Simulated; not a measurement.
Pd wire along [110], 14 atoms a period: electronic bands.

Computed with an electronic-structure code: DFT PBE, plane waves, PAW; bands of a perfect wire; PAW set soft_1. Settings: cutoff 420 eV, 1×1×30 k-mesh, Fermi-Dirac occupations, smearing width 0.05 eV, PAW set soft 1. The program's warnings: xc potential rough in thin density.

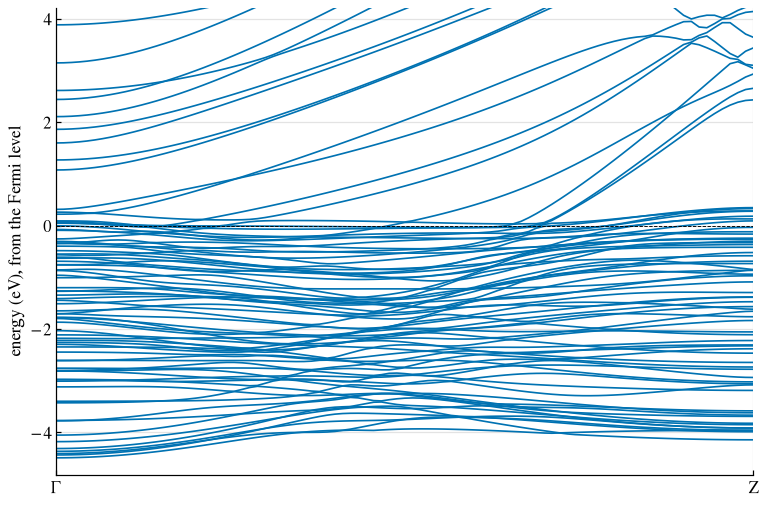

Electronic bands along the path.

**Question.** What does this show?

An even count of 252 valence electrons could fill 126 bands, but bands overlap in energy here, so the system is a metal. Of the bands kept, 11 cross the Fermi level on this path.

Electronic bands along the path, in eV, zero at the Fermi level; # counts the bands kept:

| point | #62 | #63 | #64 | #65 | #66 | #67 | #68 | #69 |
| --- | --- | --- | --- | --- | --- | --- | --- | --- |
| Γ | -0.09 | -0.07 | 0.00 | 0.05 | 0.06 | 0.09 | 0.09 | 0.22 |
| Z | 0.33 | 0.35 | 2.43 | 2.66 | 2.93 | 3.04 | 3.10 | 3.44 |

Run time: 2.4 min on 4 threads of Arm Neoverse V2, shared host (SCF, bands and DOS, PBE, Pd, 14 atoms, k-mesh 1×1×30, cutoff 420 eV).

[Hosts, paths, dates, database ids (printed as entryN), source tags and the programs' standing remarks are cut or masked in the printed files.]
